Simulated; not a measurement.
Geometry relaxation of Cd$_{2}$HgTe$_{3}$

Cd$_{2}$HgTe$_{3}$ (I-4m2, 6 atoms in the cell), computed with DFT PBE, scalar-relativistic, plane waves, PAW, no spin polarisation.

The structure was made by a generator, so it may or may not be a known phase. Figures and captions count atoms from 1; the log counts them from 0 in places.

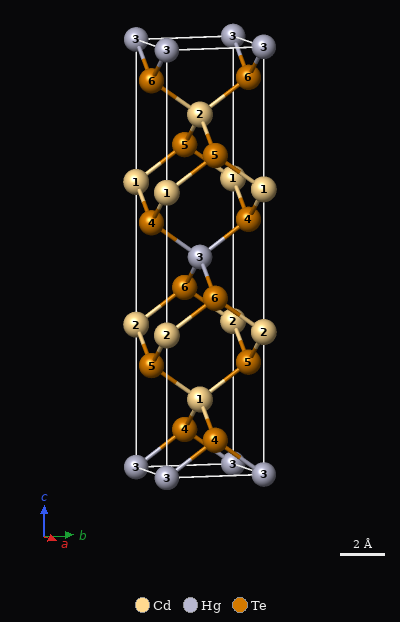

**Figure 1.** The starting structure (ball-and-stick view of the cell 2 times as large as that of the calculation, set on its symmetry axes, seen slightly off an axis; atoms are numbered from 1 in the order of the input). An atom can appear more than once, as a periodic image. Near neighbours in the periodic cell (some may lie outside the picture): Cd has 4 Te at 2.84 Å; Hg has 4 Te at 2.85 Å; Te has 2 Cd at 2.84 Å and 2 Hg at 2.85 Å; Te has 4 Cd at 2.84 Å.

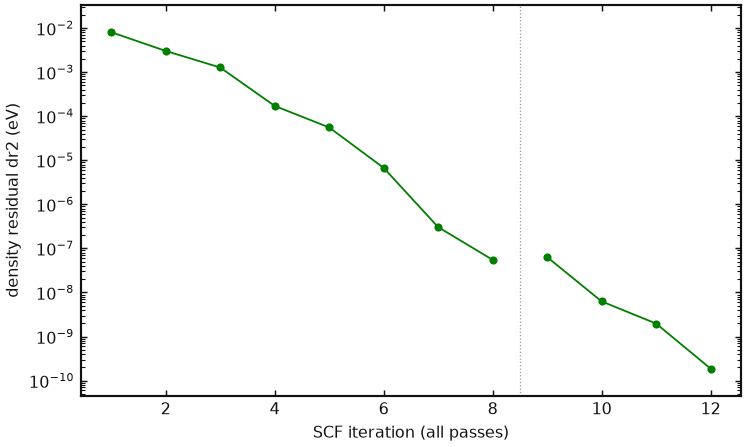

**Figure 2.** Convergence of the self-consistent field: density residual dr2 against the SCF iteration. The dotted lines part the SCF passes of the relaxation: geometry steps, rejected trials and re-solves on a re-selected basis. The passes take 8 and 4 iterations.

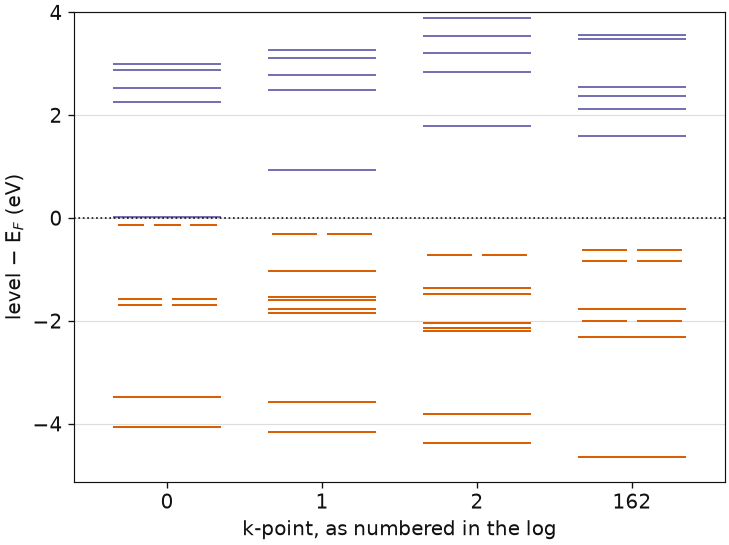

**Figure 3.** Kohn–Sham levels near the Fermi level (dotted) at the few k-points that the log prints; levels within 0.02 eV of each other stand side by side. Among these points the highest filled and lowest empty levels are 0.14 eV apart, which is the gap on the mesh.

The input that produced these results follows, with the program's output.

Input file:
```yaml
crystal:
  lattice:
    - [-2.3224647433, 2.3224647433, 9.8330260688]
    - [2.3224647433, -2.3224647433, 9.8330260688]
    - [2.3224647433, 2.3224647433, -9.8330260688]
  atoms:
    - { symbol: Cd, position: [0.666856, 0.666856, 0.0] }
    - { symbol: Cd, position: [0.333144, 0.333144, 0.0] }
    - { symbol: Hg, position: [0.0, 0.0, 0.0] }
    - { symbol: Te, position: [0.583949, 0.083949, 0.5] }
    - { symbol: Te, position: [0.25, 0.75, 0.5] }
    - { symbol: Te, position: [0.916051, 0.416051, 0.5] }
basis:
  ecutwfc: 420
kpoints:
  mp_grid: { grid: [12, 12, 12] }
hamiltonian:
  xc: pbe
scf:
  occupations: { method: gaussian, width: 0.1 }
output:
  forces: true
  stress: true
  eigenvalues: true
relax:
  adjacent_minimum: "off"
  f_tol: 0.01
  max_steps: 30
  cell: { stress_tol: 0.1, fix: [volume] }
```

Launch command:
```bash
dft run input.yaml --threads 4 --pin off --max-ram 8192MiB --backend cpu --events-out ev --progress --plain --runs-dir out
```

What the program printed:
```
basis.fft_grid_basis auto: the FFT boxes are laid along the combinations [[1, 0, 1], [0, 1, 1], [0, 0, 1]] of the cell's own vectors, 4.645, 4.645 and 10.367 Å long. The dense box has 32×32×72 points. Along the cell's own vectors, as sized, it would have 72×72×72, 5.06 times as many. Of the 8 symmetry operations that the crystal satisfies within crystal.symmetry.tolerance (time reversal apart; of a slab, those that keep its plane) the dense box along the cell's own vectors carries 8, and the one as laid loses 6 of those. basis.fft_grid_basis: typed keeps the cell's own vectors: state it where this run's energies or levels are differenced outside the engine with another run's, or held beside a run that keeps those vectors.
Engine: dft, x86_64-unknown-linux-gnu
Pseudopotentials: kind: paw
Pseudopotential: Cd, paw, valence charge 20, recommended cutoff 420 eV (normal), Cd.paw
Pseudopotential: Hg, paw, valence charge 20, recommended cutoff 420 eV (normal), Hg.paw
Pseudopotential: Te, paw, valence charge 16, recommended cutoff 420 eV (normal), Te.paw
Functional definition: PBE
  parameter kappa = 0.804
  parameter beta = 0.06672455060314922
  exchange = pbe_x(kappa = kappa, mu = beta*pi^2/3)
  correlation = pbe_c(beta = beta)
Crystal: 6 atoms, lattice volume = 212.151 Å³
Basis set: ecut = 420 eV, 4169 PW (Γ), FFT grids on a1+a3, a2+a3, a3, exchange–correlation on 64×64×144 points (8 copies of the dense FFT grid, shifted against one another)
Bands: 65, of which v1, the nominal top of the filled ones, is band 54 counted from 1 (53 counted from 0)
Symmetry: 8 space group operations
Space group: I-4m2 (ITA 119), of the structure as read, at distance tolerance 6.0e-5 Å
k-points: 163 of 1728 (time reversal used)
Non-local potential: Cd, projectors of the file, l = 0: 3, l = 1: 2, l = 2: 2, l = 3: 1
Non-local potential: Hg, projectors of the file, l = 0: 3, l = 1: 2, l = 2: 2, l = 3: 1
Non-local potential: Te, projectors of the file, l = 0: 2, l = 1: 2, l = 2: 2, l = 3: 2
PAW form: soft (Blöchl's): semilocal exchange-correlation on the pseudo side does not see the compensation charge
PAW one-centre angular grid: Cd, 590 points (default); XC on 64 Gauss nodes
PAW one-centre angular grid: Hg, 590 points (default); XC on 64 Gauss nodes
PAW one-centre angular grid: Te, 590 points (default); XC on 64 Gauss nodes
Initial density: superposition of atomic densities (neutral atoms: chi_scale 0, normalization atom), corrected by the library's trained network
Initial wavefunctions: pseudopotential atomic-orbital guess
Functional: x = pbe(κ = 0.804, μ = 0.2195149727645171), c = pbe(β = 0.06672455060314922)
SCF iter   1: F=—  HF=-51264.389532 eV  |F-HF|=—  |Δ(HF+E_count)|=         —  Δρ=1.25e-3  dr2=8.11e-3  ethr=1.77e-3  ⟨swp⟩=7.0  Hψ=40266  notcnv=0  defer=84
preconditioner: auto → Resta (q_TF=auto, 2.438 Å⁻¹)  ε∞=4.0  [insulator: Δε(μ)=0.278 eV  Ē_g=10.741 eV  σ=0.100 eV  W_gap=0.50  n_scr=50 (ndim 8)  ℏωp=18.7 eV  f_vac=0.199  D(μ)=0.03/eV (n_scr^D=0)  ε∞_Penn≈4.0]
SCF iter   2: F=—  HF=-51264.389580 eV  |F-HF|=—  |Δ(HF+E_count)|=   4.89e-5  Δρ=7.90e-4  dr2=3.04e-3  ethr=7.51e-6  ⟨swp⟩=2.0  Hψ=16634  notcnv=0  defer=106
preconditioner: auto → none  [metal: Δε(μ)=0.131 eV  Ē_g=10.732 eV  σ=0.100 eV  W_gap=0.50  n_scr=50 (ndim 8)  ℏωp=18.7 eV  f_vac=0.199  D(μ)=0.03/eV (n_scr^D=0)]
SCF iter   3: F=—  HF=-51264.389979 eV  |F-HF|=—  |Δ(HF+E_count)|=   3.99e-4  Δρ=7.31e-4  dr2=1.28e-3  ethr=2.81e-6  ⟨swp⟩=3.0  Hψ=21306  notcnv=0  defer=106
SCF iter   4: F=—  HF=-51264.389571 eV  |F-HF|=—  |Δ(HF+E_count)|=   4.09e-4  Δρ=1.70e-4  dr2=1.72e-4  ethr=1.19e-6  ⟨swp⟩=2.0  Hψ=14111  notcnv=0  defer=106
SCF iter   5: F=—  HF=-51264.389557 eV  |F-HF|=—  |Δ(HF+E_count)|=   1.41e-5  Δρ=9.20e-5  dr2=5.58e-5  ethr=1.59e-7  ⟨swp⟩=2.8  Hψ=16071  notcnv=0  defer=106
SCF iter   6: F=—  HF=-51264.389714 eV  |F-HF|=—  |Δ(HF+E_count)|=   1.57e-4  Δρ=5.00e-5  dr2=6.75e-6  ethr=5.16e-8  ⟨swp⟩=2.4  Hψ=14263  notcnv=0  defer=106
SCF iter   7: F=—  HF=-51264.389715 eV  |F-HF|=—  |Δ(HF+E_count)|=   1.35e-6  Δρ=1.14e-5  dr2=3.05e-7  ethr=6.25e-9  ⟨swp⟩=2.0  Hψ=13951  notcnv=0  defer=107
SCF iter   8: F=-51264.389716 eV  HF=-51264.389716 eV  |F-HF|=1.87e-8  |Δ(HF+E_count)|=   5.63e-7  Δρ=4.69e-6  dr2=5.52e-8  ethr=9.26e-11  ⟨swp⟩=11.3  Hψ=49336  notcnv=0
SCF 1 converged in 8 iterations: F = -51264.389716 eV  dr2 = 5.52e-8
  greatest PAW one-centre occupation: 1.000 electrons in one spin orbital (limit 2), on the Hg atom at site 2 (counted from 0), in its partial waves of l = 0
relax step   1: F+E_penalty+E_count = -51264.38971576 eV  Δ(F+E_penalty+E_count) = +0.000e0 eV  max|allowed force component| = 4.270e-3 eV/Å  Δτ_max = 0.0000 Å  P = +1.105 GPa  Ω = 212.151 Å³  fix = [volume]  reactions: volume +1.105 GPa  (8 SCF iters, dr2 threshold 1.00e-7 eV, accepted)
Initial density: handed on by an earlier stage of this run
Initial wavefunctions: pseudopotential atomic-orbital guess (no wavefunctions were taken with the density)
iter 1 solved again at ethr=3.94e-7 eV; its pass at ethr=3.10e-3 eV (dr2=4.26e-4 eV) is discarded
SCF iter   1: F=—  HF=-51264.389575 eV  |F-HF|=—  |Δ(HF+E_count)|=         —  Δρ=5.04e-6  dr2=6.38e-8  ethr=3.94e-7  ⟨swp⟩=3.6  Hψ=66673  notcnv=0
eigensolver tolerance schedule: the retry pair's looser diagonalisation over-reported the residual by 6674.36 of it (diagonalisation noise at 5.62 of the residual, at the tolerance the schedule requests for it); recorded, not acted on — ethr = c·dr2/N_el stays at c = 1.0e-1
preconditioner: auto → Resta (q_TF=auto, 2.438 Å⁻¹)  ε∞=4.0  [insulator: Δε(μ)=0.139 eV  Ē_g=10.728 eV  σ=0.100 eV  W_gap=0.53  n_scr=50 (ndim 8)  ℏωp=18.7 eV  f_vac=0.197  D(μ)=0.02/eV (n_scr^D=0)  ε∞_Penn≈4.0]
SCF iter   2: F=—  HF=-51264.389716 eV  |F-HF|=—  |Δ(HF+E_count)|=   1.40e-4  Δρ=1.41e-6  dr2=6.28e-9  ethr=5.91e-11  ⟨swp⟩=3.5  Hψ=23872  notcnv=0
SCF iter   3: F=—  HF=-51264.389716 eV  |F-HF|=—  |Δ(HF+E_count)|=   7.65e-9  Δρ=8.02e-7  dr2=1.97e-9  ethr=5.82e-12  ⟨swp⟩=2.0  Hψ=12879  notcnv=0
SCF iter   4: F=-51264.389716 eV  HF=-51264.389716 eV  |F-HF|=4.80e-10  |Δ(HF+E_count)|=   6.04e-9  Δρ=2.30e-7  dr2=1.87e-10  ethr=1.00e-12  ⟨swp⟩=5.3  Hψ=45116  notcnv=0
SCF 2 converged in 4 iterations: F = -51264.389716 eV  dr2 = 1.87e-10
relax step   2: F+E_penalty+E_count = -51264.38971579 eV  Δ(F+E_penalty+E_count) = -3.132e-8 eV  max|allowed force component| = 4.293e-3 eV/Å  Δτ_max = 0.0000 Å  P = +1.105 GPa  Ω = 212.151 Å³  fix = [volume]  reactions: volume +1.105 GPa  stress off target by 6.91e-3 GPa on what of the cell is left free  SCF on the basis re-selected at this cell (its energy is not comparable with the rows above)  (4 SCF iters)
basis re-selected at this cell: Δ(F+E_penalty+E_count) = -3.132e-8 eV, ΔP = +0.000 GPa vs the last step (what re-selecting the basis moved, of the pressure what is left beyond the Pulay correction that the steps carried, after the strain that the cell walked since its last selection, with what the two solves' SCF thresholds leave and, on support functions, any second-order correction that the steps lacked; it is no measure of the basis error at this ecutwfc). This SCF's stress stands 6.91e-3 GPa from its target on what of the cell is left free (relax.cell.stress_tol is 1.00e-1 GPa) and its largest allowed force component is 4.29e-3 eV/Å (relax.f_tol is 1.00e-2 eV/Å): within both
SCF converged after 4 iterations
Free energy (F): -51264.389716 eV
Harris-Foulkes:  -51264.389716 eV  (|F-HF|=4.80e-10)
Internal energy: -51264.389593 eV  (E = F + TS)
E sigma→0 (E₀):  -51264.389654 eV
Entropy (-TS):   -0.000123 eV (-0.021 meV/atom)
Fermi energy:    7.419562 eV
--- Per-component energies (eV) ---
  E_band       = -2401.699762
  E_kinetic    = 2153.524335
  E_local      = -15909.435230  (includes V_loc(G=0)·N_el)
  E_nonlocal   = -791.280005
  E_hartree    = 7912.170720
  E_xc         = -945.757440
  E_vxc        = -1016.598895  (∫ρ·V_xc dr)
  E_paw        = -32098.569331  (= ΣΔE_a)
  E_vpaw       = -2662.252073  (= ΣTr[D̂ρ^β])
  E_aug_tail   = 0.000372  (compensation charges beyond the density's cutoff)
  E_ewald      = -11585.043015
  E_smearing   = -0.000123  (= −TS)
  E_closure    = 0.000000  (closes the sum)
  Σ components = -51264.389716   (vs F -51264.389716, Δ=0.00e0)
--- Forces (eV/Å), atoms counted from 1 ---
  atom   1  Cd    -0.00000000     0.00000000     0.00063280
  atom   2  Cd    -0.00000000    -0.00000000    -0.00063280
  atom   3  Hg    -0.00000000     0.00000000     0.00000000
  atom   4  Te     0.00000000     0.00000000     0.00429270
  atom   5  Te     0.00000000     0.00000000     0.00000000
  atom   6  Te     0.00000000    -0.00000000    -0.00429270
  max |Σ_I F_I| component: 1.72e-17 eV/Å
--- Stress (GPa, compression-positive) ---
        1.101947       0.000000      -0.000000
        0.000000       1.101947       0.000000
       -0.000000      -0.000000       1.112310
  P = ⅓ Tr σ = 1.1054 GPa (11.054 kbar)
--- Band table (eV; the first three rows and the last of 163) ---
  k-point 0: bands = ["-107.1385", "-94.8745", "-94.8745", "-55.9368", "-55.9368", "-55.9367", "-55.9367", "-55.9363", "-55.9363", "-55.5981", "-55.5959", "-55.5959", "-28.9202", "-28.9202", "-28.9202", "-28.9199", "-28.9017", "-28.9015", "-28.8951", "-28.8951", "-28.8898", "-28.8898", "-28.8000", "-28.7994", "-28.7994", "-28.7929", "-28.7928", "-3.9189", "-3.4986", "-3.4874", "-0.9709", "-0.9709", "-0.9017", "-0.8962", "-0.8962", "-0.8188", "-0.7995", "-0.7613", "-0.7472", "-0.6154", "0.6348", "0.6348", "0.8016", "0.8548", "0.9863", "3.3575", "3.9352", "5.7381", "5.7381", "5.8521", "5.8521", "7.2880", "7.2934", "7.2934", "7.4324", "9.6719", "9.9495", "10.2953", "10.4214", "11.8248", "11.8248", "11.8256", "14.2548", "14.5150", "14.5404"]
  k-point 1: bands = ["-107.1385", "-94.8745", "-94.8745", "-55.9368", "-55.9368", "-55.9367", "-55.9367", "-55.9363", "-55.9363", "-55.5981", "-55.5959", "-55.5959", "-28.9202", "-28.9202", "-28.9201", "-28.9199", "-28.9017", "-28.9016", "-28.8951", "-28.8951", "-28.8897", "-28.8897", "-28.8000", "-28.7994", "-28.7994", "-28.7929", "-28.7928", "-3.8826", "-3.4888", "-3.4791", "-0.9667", "-0.9584", "-0.9196", "-0.9033", "-0.8571", "-0.8140", "-0.7935", "-0.7635", "-0.7513", "-0.5896", "0.6333", "0.6447", "0.8407", "0.8639", "0.9777", "3.2670", "3.8342", "5.5758", "5.6533", "5.8168", "5.8803", "6.3841", "7.1126", "7.1183", "8.3613", "9.9055", "10.2100", "10.5396", "10.6775", "11.4996", "12.0781", "12.0819", "13.4564", "13.4890", "14.5921"]
  k-point 2: bands = ["-107.1385", "-94.8745", "-94.8745", "-55.9368", "-55.9368", "-55.9367", "-55.9367", "-55.9363", "-55.9363", "-55.5981", "-55.5959", "-55.5959", "-28.9203", "-28.9202", "-28.9200", "-28.9198", "-28.9017", "-28.9016", "-28.8952", "-28.8951", "-28.8896", "-28.8896", "-28.7999", "-28.7995", "-28.7995", "-28.7928", "-28.7928", "-3.7825", "-3.4620", "-3.4567", "-0.9529", "-0.9225", "-0.9223", "-0.9098", "-0.8038", "-0.7953", "-0.7804", "-0.7707", "-0.7624", "-0.5267", "0.6439", "0.6780", "0.8896", "0.9337", "0.9528", "3.0510", "3.5995", "5.2181", "5.2771", "5.3758", "5.9425", "6.0645", "6.6975", "6.7016", "9.2110", "10.2683", "10.6197", "10.9522", "11.3186", "11.4808", "12.5518", "12.6007", "12.7350", "12.7423", "14.4738"]
  k-point 162: bands = ["-107.1385", "-94.8745", "-94.8745", "-55.9368", "-55.9368", "-55.9367", "-55.9367", "-55.9363", "-55.9363", "-55.5981", "-55.5959", "-55.5959", "-28.9202", "-28.9202", "-28.9202", "-28.9199", "-28.9017", "-28.9015", "-28.8951", "-28.8951", "-28.8898", "-28.8898", "-28.8000", "-28.7994", "-28.7994", "-28.7929", "-28.7928", "-3.8324", "-3.7152", "-3.3609", "-0.9698", "-0.9698", "-0.9277", "-0.8975", "-0.8975", "-0.8329", "-0.7893", "-0.7612", "-0.7473", "-0.5748", "0.6359", "0.6359", "0.8409", "0.8935", "0.9863", "2.7788", "5.1148", "5.4246", "5.4246", "5.6500", "6.5855", "6.5855", "6.7989", "6.7989", "9.0166", "9.5355", "9.7980", "9.9621", "10.9005", "10.9789", "12.7266", "12.7266", "12.7424", "12.7424", "14.5463"]
--- Relaxed structure (1 steps of the walk, 1 accepted, 1 SCFs on fresh bases) ---
  F+E_penalty+E_count = -51264.38971579 eV   max|allowed force component| = 4.293e-3 eV/Å   (the final SCF, on the basis selected at the relaxed cell)
  cell:  # Å, volume = 212.1512 Å³
    - [-2.3224647433, 2.3224647433, 9.8330260688]
    - [2.3224647433, -2.3224647433, 9.8330260688]
    - [2.3224647433, 2.3224647433, -9.8330260688]
  atoms:
    - { symbol: Cd, position: [0.6668559999999999, 0.6668559999999999, 0.0] }
    - { symbol: Cd, position: [0.33314399999999994, 0.33314399999999994, 0.0] }
    - { symbol: Hg, position: [0.0, 0.0, 0.0] }
    - { symbol: Te, position: [0.583949, 0.08394900000000002, 0.5] }
    - { symbol: Te, position: [0.24999999999999992, 0.7500000000000001, 0.5000000000000001] }
    - { symbol: Te, position: [0.9160509999999997, 0.41605099999999995, 0.49999999999999994] }
```

Trajectory as extended XYZ (Å, eV, eV/Å), 2 frames, from step=1 to step=2:
```
6
Lattice="-2.3225 2.3225 9.8330 2.3225 -2.3225 9.8330 2.3225 2.3225 -9.8330" Properties=species:S:1:pos:R:3:forces:R:3 step=1 energy=-51264.38972 pressure_GPa=1.11
Cd    0.0000    0.0000   13.1144    0.0000   0.0000   0.0006
Cd    0.0000    0.0000    6.5516    0.0000   0.0000  -0.0006
Hg    0.0000    0.0000    0.0000    0.0000   0.0000   0.0000
Te    0.0000    2.3225    1.6509    0.0000   0.0000   0.0043
Te    2.3225    0.0000    4.9165    0.0000   0.0000   0.0000
Te    0.0000    2.3225    8.1821    0.0000   0.0000  -0.0043
6
Lattice="-2.3225 2.3225 9.8330 2.3225 -2.3225 9.8330 2.3225 2.3225 -9.8330" Properties=species:S:1:pos:R:3:forces:R:3 step=2 energy=-51264.38972 pressure_GPa=1.11
Cd    0.0000    0.0000   13.1144    0.0000   0.0000   0.0006
Cd    0.0000    0.0000    6.5516    0.0000   0.0000  -0.0006
Hg    0.0000    0.0000    0.0000    0.0000   0.0000   0.0000
Te    0.0000    2.3225    1.6509    0.0000   0.0000   0.0043
Te    2.3225    0.0000    4.9165    0.0000   0.0000   0.0000
Te    0.0000    2.3225    8.1821    0.0000   0.0000  -0.0043
```

Key numbers:

- outcome: converged
- space group (tolerance 0.01 Å): I-4m2 (119)
- electrons treated: 108
- free energy: −51264.3897 eV
- Fermi energy: 7.420 eV
- gap on the k-point mesh: 0.14 eV
- pressure: 1.11 GPa
- final volume: 212.15 Å³
- largest force (length of the vector) at the end: 0.004 eV/Å
- final cell: a = 10.367 Å, b = 10.367 Å, c = 10.367 Å, α = 154.11°, β = 154.11°, γ = 36.94°
- hardware: 4 threads of Intel Xeon (Granite Rapids), 160 GiB of memory available, shared host
- wall time: 62 s (CPU time 4 min)
- peak memory: 1.7 GiB

Spin–orbit coupling is left out, which matters for Hg.
